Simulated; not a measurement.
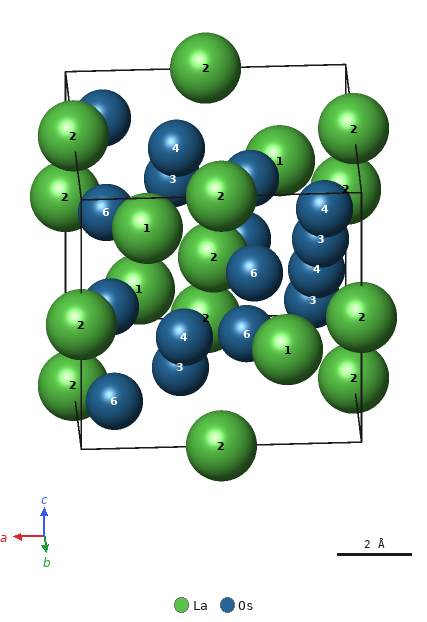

**Figure 1.** The input geometry (spheres-only view of the cell 4 times as large as that of the calculation, set on its symmetry axes, seen at an oblique angle; atoms are numbered from 1 in the order of the input). An atom can appear more than once, as a periodic image.

**Run report: LaOs2, single-point calculation**

LaOs2 (Fd-3m, 6 atoms in the cell), computed with DFT, PBEsol, plane waves, PAW, spin-polarised.

The structure was built on a prototype by a generator; it need not be a known phase. Figures and captions count atoms from 1; the log counts them from 0 in places.

### The input
```yaml
crystal:
  lattice:
    - [0.0, 3.8299680824, 3.8299680824]
    - [3.8299680824, 0.0, 3.8299680824]
    - [3.8299680824, 3.8299680824, 0.0]
  atoms:
    - { symbol: La, position: [0.75, 0.75, 0.75], spin: 0.2 }
    - { symbol: La, position: [0.5, 0.5, 0.5], spin: 0.2 }
    - { symbol: Os, position: [0.125, 0.125, 0.125], spin: 0.2 }
    - { symbol: Os, position: [0.625, 0.125, 0.125], spin: 0.2 }
    - { symbol: Os, position: [0.125, 0.625, 0.125], spin: 0.2 }
    - { symbol: Os, position: [0.125, 0.125, 0.625], spin: 0.2 }
basis:
  ecutwfc: 420
kpoints:
  mp_grid: { grid: [8, 8, 8] }
hamiltonian:
  xc: pbesol
scf:
  occupations: { method: gaussian, width: 0.05 }
output:
  forces: true
  eigenvalues: true
  stress: true
magnetization:
  spin_polarized: true
```

Run on 8 threads of Arm Neoverse V1, 24 GiB of memory available, shared host.

Run as:
```bash
dft run input.yaml --threads 8 --pin off --max-ram 14336MiB --backend cpu --events-out ev --progress --plain --runs-dir out
```

### Output
```
Engine: dft, aarch64-unknown-linux-gnu
Pseudopotentials: kind: paw
Pseudopotential: La, paw, valence charge 11, recommended cutoff 420 eV (normal), La.paw
Pseudopotential: Os, paw, valence charge 16, recommended cutoff 420 eV (normal), Os.paw
Functional definition: PBEsol
  exchange = pbesol_x
  correlation = pbesol_c
Crystal: 6 atoms, lattice volume = 112.361 Å³
Basis set: ecut = 420 eV, 2133 PW (Γ), exchange–correlation on 80×80×80 points (8 copies of the dense FFT grid, shifted against one another)
Bands: 53, of which v1, the nominal top of the filled ones, is band 43 counted from 1 (42 counted from 0)
Symmetry: 48 space group operations
Space group: Fd-3m (ITA 227), of the structure as read, at distance tolerance 4.8e-5 Å
Magnetic group: BNS 227.128 (UNI 1630), of the structure as read, at distance tolerance 4.8e-5 Å
k-points: 29 of 512
Non-local potential: La, projectors of the file, l = 0: 3, l = 1: 2, l = 2: 2, l = 3: 3
Non-local potential: Os, projectors of the file, l = 0: 3, l = 1: 2, l = 2: 2, l = 3: 1
PAW form: soft (Blöchl's): semilocal exchange-correlation on the pseudo side does not see the compensation charge
PAW frozen core: La, regenerated for the run's functional, and the local potential with it (the file was generated under x = pbe(κ = 0.804, μ = 0.2195149727645171), c = pbe(β = 0.06672455060314922))
PAW frozen core: Os, regenerated for the run's functional, and the local potential with it (the file was generated under x = pbe(κ = 0.804, μ = 0.2195149727645171), c = pbe(β = 0.06672455060314922))
PAW one-centre angular grid: La, 590 points (default); XC on 64 Gauss nodes
PAW one-centre angular grid: Os, 590 points (default); XC on 64 Gauss nodes
Initial density: superposition of atomic densities (chi_scale 0.1, normalization cell, long waves kept (reshape's long-wave potential 0.00 eV rms))
Starting moments: Σ|m| = 1.2 μB on 6 of 6 sites
Initial wavefunctions: pseudopotential atomic-orbital guess
Functional: x = pbesol(κ = 0.804, μ = 0.12345679012345678), c = pbesol(β = 0.046)
SCF iter   1: F=—  HF=-57332.421259 eV  |F-HF|=—  |Δ(HF+E_count)|=         —  Δρ=6.31e-2 (↑6.31e-2 ↓5.75e-2)  dr2=3.80e1  dr2_m=6.85e-2  M=0.122 μB ∫|m|=0.122 μB  β_m=0.30  ethr=3.10e-3  ⟨swp⟩=7.1  Hψ=10882  notcnv=0
Mixer restart at iter 1: flushing history
preconditioner: auto → Kerker (q_TF=auto, 2.609 Å⁻¹)  [metal: Δε(μ)=0.017 eV  Ē_g=7.444 eV  σ=0.050 eV  W_gap=0.19  n_scr=26 (ndim 8)  ℏωp=24.8 eV  f_vac=0.000  D(μ)=4.34/eV (n_scr^D=26)]
spin=Collinear: Kerker preconditioning applied to the charge; magnetization (m = ρ↑ − ρ↓) channel mixes plain (no charge-response kernel on spin).
SCF iter   2: F=—  HF=-57328.055989 eV  |F-HF|=—  |Δ(HF+E_count)|=    4.37e0  Δρ=3.50e-2 (↑3.50e-2 ↓2.88e-2)  dr2=9.70e0  dr2_m=3.81e-2  M=0.064 μB ∫|m|=0.065 μB  β_m=0.44  ethr=3.10e-3  ⟨swp⟩=5.7  Hψ=8115  notcnv=0  defer=271
SCF iter   3: F=—  HF=-57325.697117 eV  |F-HF|=—  |Δ(HF+E_count)|=    2.36e0  Δρ=7.81e-3 (↑7.81e-3 ↓6.17e-3)  dr2=2.64e-1  dr2_m=4.83e-3  M=0.045 μB ∫|m|=0.047 μB  β_m=0.52  ethr=3.10e-3  ⟨swp⟩=5.2  Hψ=6806  notcnv=0  defer=279
SCF iter   4: F=—  HF=-57326.346204 eV  |F-HF|=—  |Δ(HF+E_count)|=   6.49e-1  Δρ=4.39e-3 (↑4.05e-3 ↓4.39e-3)  dr2=8.52e-2  dr2_m=6.73e-4  M=0.021 μB ∫|m|=0.023 μB  β_m=0.76  ethr=3.07e-4  ⟨swp⟩=3.5  Hψ=4598  notcnv=0  defer=287
SCF iter   5: F=—  HF=-57326.680141 eV  |F-HF|=—  |Δ(HF+E_count)|=   3.34e-1  Δρ=1.25e-3 (↑1.16e-3 ↓1.25e-3)  dr2=1.17e-2  dr2_m=2.52e-5  M=0.008 μB ∫|m|=0.009 μB  β_m=0.88  ethr=9.90e-5  ⟨swp⟩=4.3  Hψ=6408  notcnv=0  defer=287
SCF iter   6: F=—  HF=-57326.686506 eV  |F-HF|=—  |Δ(HF+E_count)|=   6.37e-3  Δρ=2.54e-4 (↑2.47e-4 ↓2.54e-4)  dr2=5.38e-4  dr2_m=3.82e-6  M=0.003 μB ∫|m|=0.004 μB  β_m=0.94  ethr=1.36e-5  ⟨swp⟩=2.7  Hψ=5054  notcnv=0  defer=287
SCF iter   7: F=—  HF=-57326.686398 eV  |F-HF|=—  |Δ(HF+E_count)|=   1.08e-4  Δρ=9.10e-5 (↑9.10e-5 ↓8.13e-5)  dr2=3.59e-5  dr2_m=1.68e-7  M=0.001 μB ∫|m|=0.001 μB  β_m=0.97  ethr=6.25e-7  ⟨swp⟩=2.1  Hψ=4621  notcnv=0  defer=287
SCF iter   8: F=—  HF=-57326.686388 eV  |F-HF|=—  |Δ(HF+E_count)|=   1.06e-5  Δρ=2.74e-5 (↑2.55e-5 ↓2.74e-5)  dr2=6.63e-6  dr2_m=9.44e-9  M=0.000 μB ∫|m|=0.000 μB  β_m=0.98  ethr=4.17e-8  ⟨swp⟩=2.0  Hψ=5179  notcnv=0  defer=287
SCF iter   9: F=—  HF=-57326.686387 eV  |F-HF|=—  |Δ(HF+E_count)|=   6.57e-7  Δρ=5.18e-6 (↑5.18e-6 ↓5.00e-6)  dr2=1.91e-7  dr2_m=4.25e-10  M=0.000 μB ∫|m|=0.000 μB  β_m=0.99  ethr=7.71e-9  ⟨swp⟩=2.0  Hψ=4966  notcnv=0  defer=287
SCF iter  10: F=-57326.686387 eV  HF=-57326.686387 eV  |F-HF|=2.62e-10  |Δ(HF+E_count)|=   5.85e-8  Δρ=5.62e-7 (↑5.62e-7 ↓5.29e-7)  dr2=9.26e-10  dr2_m=3.10e-12  M=0.000 μB ∫|m|=0.000 μB  ethr=1.16e-10  ⟨swp⟩=20.1  Hψ=20541  notcnv=0
SCF 1 converged in 10 iterations: F = -57326.686387 eV  dr2 = 9.26e-10
  greatest PAW one-centre occupation: 1.000 electrons in one spin orbital (limit 2), on the Os atom at site 5 (counted from 0), in its partial waves of l = 0
```

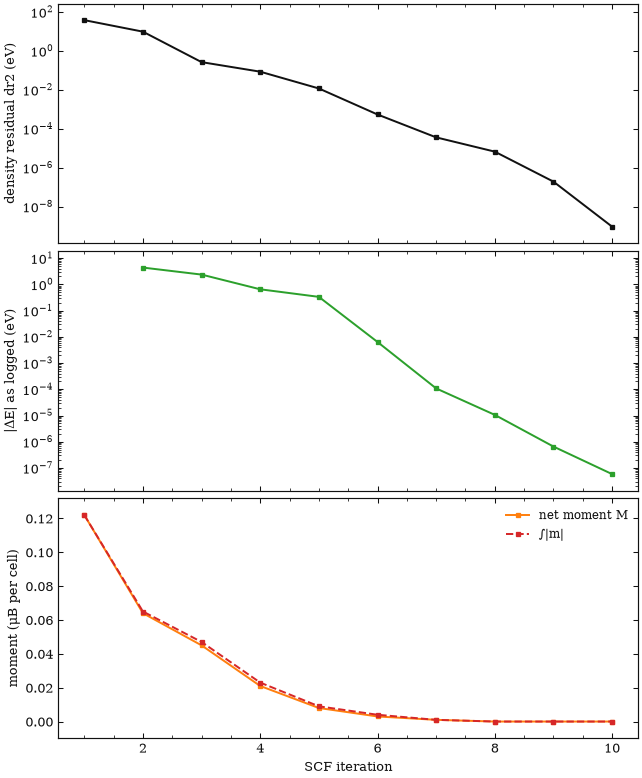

**Figure 2.** Convergence of the self-consistent field: density residual dr2, size of the energy change and magnetic moment against the SCF iteration. The residual falls at every step. The net moment goes from 0.1 to 0.0 μB per cell, and ∫|m| falls to zero.

```
WARN: the starting moments were not kept: the SCF closed with an absolute magnetisation of 7.0e-6 μB, where they sum to 1.2 μB in size (6 sites). That is at most 0.1 of that sum. Measured as dr2_m measures the in/out step, that magnetisation stands 4.1e-12 eV from none, at or under the dr2_threshold of 1.0e-7 eV: it is no larger than a step whose dr2_m would equal this threshold. The system may hold no moment; this SCF shows only that its start led to no more than that. To try another start: raise the starting moments (crystal.atoms[].spin, magnetization.per_species, magnetization.initial_magnetization, or on a non-collinear deck that types none of these the spinor_matrix: blocks that start its atoms; where the total moment is fixed, keep their sum and leave initial_magnetization as it is; typed ones take the place of any that the run laid by itself, positive ones on a crystal's lanthanoids without a Hubbard term where scf.initial_density.shell_occupations: [] is typed) or, if the notice of its spin-set hold's release reads "site moments contracting" or "site moments show no strong build", lengthen the hold (scf.mixing.spin_hold: { on: { confirm: 4 } }). Each may lead to a state that holds a moment. A second SCF, from the converged charge density, with the starting moments and any scf.initial_density.shell_occupations laid on it anew, would have followed, and was not run: the deck does not ask for one (magnetization.retry_lost_moments is false, the default). To let it run, set magnetization.retry_lost_moments: true and run the deck again, where that key's refused combinations let it; where memory then withholds it, that run's warning says so.
SCF converged after 10 iterations
Magnetization: 0.0000 μB (43.0000 up, 43.0000 down)
Absolute magnetization: 0.0000 μB (∫|ρ↑−ρ↓|, with the PAW one-centre terms)
Spin contamination: 0.0000 ħ² per cell (⟨S²⟩ above its minimum at these occupations)
Per-site moments (μB) at R_I (Å): [(-7.179536768384614e-8, 1.3099522309868954), (-7.179536766367544e-8, 1.3099522309868954), (1.518573071588626e-6, 1.1171310161521446), (1.5185730717313174e-6, 1.1171310161521446), (1.5185730715395524e-6, 1.1171310161521446), (1.518573071656985e-6, 1.1171310161521446)]
Free energy (F): -57326.686387 eV
Harris-Foulkes:  -57326.686387 eV  (|F-HF|=2.62e-10)
Internal energy: -57326.677099 eV  (E = F + TS)
E sigma→0 (E₀):  -57326.681743 eV
Entropy (-TS):   -0.009288 eV (-1.548 meV/atom)
Fermi energy:    19.594639 eV
--- Per-component energies (eV) ---
  E_band       = -490.905138
  E_kinetic    = 2641.747663
  E_local      = -5331.194101  (includes V_loc(G=0)·N_el)
  E_nonlocal   = 203.483567
  E_hartree    = 2203.246531
  E_xc         = -1339.262751
  E_vxc        = -1431.734756  (∫ρ·V_xc dr)
  E_paw        = -46178.687272  (= ΣΔE_a)
  E_vpaw       = -979.701184  (= ΣTr[D̂ρ^β])
  E_aug_tail   = -0.000429  (compensation charges beyond the density's cutoff)
  E_ewald      = -9527.341058
  E_core_change = 1.330751  (= ΣΔE_core)
  E_smearing   = -0.009288  (= −TS)
  E_closure    = -0.000000  (closes the sum)
  Σ components = -57326.686387   (vs F -57326.686387, Δ=0.00e0)
--- Forces (eV/Å), atoms counted from 1 ---
  atom   1  La     0.00000000    -0.00000000     0.00000000
  atom   2  La    -0.00000000     0.00000000    -0.00000000
  atom   3  Os     0.00000000    -0.00000000     0.00000000
  atom   4  Os     0.00000000     0.00000000    -0.00000000
  atom   5  Os     0.00000000     0.00000000     0.00000000
  atom   6  Os     0.00000000    -0.00000000    -0.00000000
  max |Σ_I F_I| component: 8.67e-19 eV/Å
--- Stress (GPa, compression-positive) ---
       -0.014795       0.000000       0.000000
       -0.000000      -0.014795      -0.000000
        0.000000       0.000000      -0.014795
  P = ⅓ Tr σ = -0.0148 GPa (-0.148 kbar)
--- Band table (eV; the first three rows and the last of 58) ---
  k-point 0 ↑: bands = ["-66.0554", "-65.9888", "-65.9888", "-65.9888", "-26.1913", "-25.6591", "-25.6591", "-25.6591", "-25.4627", "-25.4627", "-25.1791", "-25.1791", "-25.1791", "-25.1514", "-25.1514", "-25.1514", "-11.9987", "-11.4719", "3.6637", "3.6637", "3.6637", "4.7276", "4.7276", "4.7276", "11.3996", "14.2607", "14.2607", "14.2607", "14.5378", "15.9532", "15.9532", "17.0751", "17.0751", "17.0751", "18.8415", "18.8415", "19.3269", "19.3269", "19.3269", "19.7591", "19.7591", "19.7591", "19.8053", "19.8053", "20.6776", "20.6776", "20.6776", "20.8364", "22.5716", "22.5716", "22.5716", "22.6283", "22.7222"]
  k-point 1 ↑: bands = ["-66.0535", "-65.9907", "-65.9888", "-65.9888", "-26.1702", "-25.6563", "-25.6498", "-25.6498", "-25.4578", "-25.4578", "-25.2059", "-25.1853", "-25.1853", "-25.1602", "-25.1602", "-25.1514", "-11.9826", "-11.4878", "3.6551", "3.6551", "3.6800", "4.6879", "4.7436", "4.7436", "11.5878", "14.3544", "14.3560", "14.3560", "14.7235", "16.0124", "16.0124", "16.8873", "16.9363", "16.9363", "18.7501", "18.7501", "19.1177", "19.4257", "19.4257", "19.6352", "19.6352", "19.7072", "19.9174", "19.9174", "20.1688", "20.5278", "20.5985", "20.5985", "22.4314", "22.4314", "22.6409", "22.6468", "22.8331"]
  k-point 2 ↑: bands = ["-66.0484", "-65.9958", "-65.9888", "-65.9888", "-26.1149", "-25.6465", "-25.6271", "-25.6271", "-25.4403", "-25.4403", "-25.2781", "-25.2199", "-25.2199", "-25.1679", "-25.1679", "-25.1514", "-11.9396", "-11.5303", "3.6359", "3.6359", "3.6681", "4.6644", "4.7803", "4.7803", "12.0738", "14.5595", "14.5994", "14.5994", "15.2533", "16.1938", "16.1938", "16.4375", "16.7293", "16.7293", "18.4983", "18.5931", "18.5931", "18.8686", "18.8686", "18.8750", "19.5912", "19.6616", "19.6616", "20.0640", "20.0640", "20.4566", "20.7907", "20.7907", "22.2186", "22.2186", "22.6317", "22.8262", "22.8724"]
  k-point 28 ↓: bands = ["-66.0221", "-66.0221", "-65.9888", "-65.9888", "-25.8339", "-25.8339", "-25.5145", "-25.5145", "-25.4079", "-25.4079", "-25.3569", "-25.3569", "-25.2311", "-25.2311", "-25.2194", "-25.2194", "-11.7339", "-11.7339", "3.4111", "3.4111", "4.2073", "4.2073", "5.0053", "5.0053", "14.0923", "14.0923", "15.7267", "15.7267", "16.0761", "16.0761", "16.1823", "16.1823", "17.0655", "17.0655", "17.0866", "17.0866", "17.7006", "17.7006", "17.7719", "17.7719", "19.0857", "19.0857", "19.2610", "19.2610", "20.4084", "20.4084", "21.5438", "21.5438", "22.3821", "22.3821", "22.5472", "22.5472", "22.9612"]
```

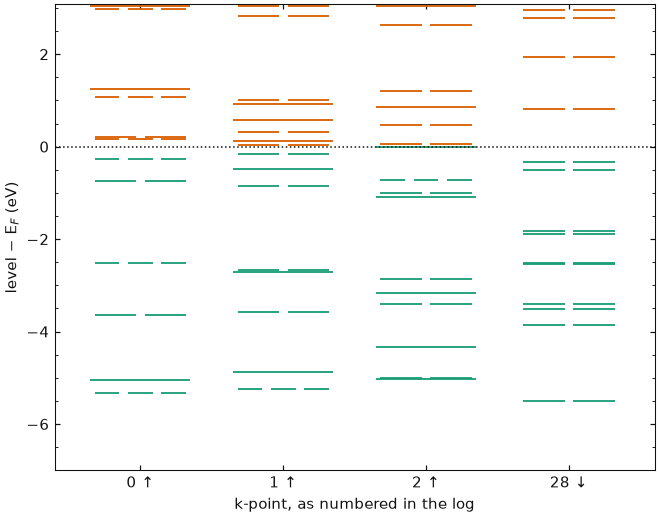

**Figure 3.** Kohn–Sham levels near the Fermi level (dotted) at the few k-points that the log prints; levels within 0.02 eV of each other stand side by side. The system is metallic on the full mesh.

### Key numbers

- outcome: converged
- space group (tolerance 0.01 Å): Fd-3m (227)
- electrons treated: 86
- free energy: −57326.6864 eV
- Fermi energy: 19.595 eV
- gap on the k-point mesh: none (metallic)
- net moment of the cell: 0.00 μB
- integrated absolute moment: 0.00 μB
- pressure: −0.01 GPa
- largest force (length of the vector): under 0.001 eV/Å
- wall time: 7.1 s (CPU time 47 s)
- peak memory: 0.79 GiB

### Notes

Settings chosen away from the usual ones: magnetization set to {"spin_polarized": true}. The program warns: some starting moments were not kept. Spin–orbit coupling is left out, which matters for Os.
